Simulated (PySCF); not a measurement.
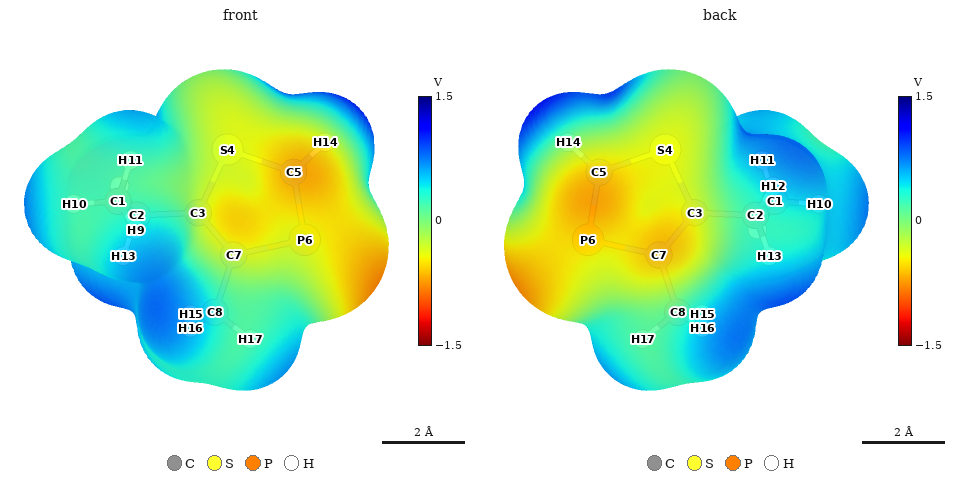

C₆H₉PS (SMILES CCc1scpc1C). The molecular electrostatic potential painted on the density surface at 0.002 e/bohr³, seen from the front and from behind; red is negative and blue positive.

Geometry: GFN2-xTB.

Computed with PBE0/pcSseg-1, SCF density, gas phase, non-relativistic in PySCF 2.14.0.

Input file:

```
{"job": {"kind": "nmr", "xc": "PBE0", "basis": "pcSseg-1"}, "charge": 0, "multiplicity": 1}
C     -1.968100    -0.456658     0.911151
C     -1.370124     0.377028    -0.224499
C      0.083012     0.640480     0.013438
S      0.493656     1.999047     1.004666
C      2.183331     1.730073     0.948000
P      2.759807     0.402163     0.055255
C      1.125512    -0.110850    -0.432250
C      0.941766    -1.317643    -1.305386
H     -1.447511    -1.407093     1.005236
H     -3.020086    -0.653901     0.719893
H     -1.880198     0.077343     1.854767
H     -1.904029     1.327767    -0.287659
H     -1.496241    -0.148955    -1.172620
H      2.800471     2.425833     1.488172
H      0.319867    -2.064815    -0.814042
H      0.463794    -1.043187    -2.246053
H      1.908076    -1.764602    -1.527978
```

Run with:

```sh
OMP_NUM_THREADS=1 python probes_run.py task.json out
```

### Where is the surface potential most negative and most positive?

The most negative region (about −0.8 V) lies over P6, the most positive (about +1.0 V) over H14.

The PBE0/pcSseg-1 NMR shielding run behind this (17 atoms in its input) took 1.9 min (wall time) on one thread (processor not recorded).
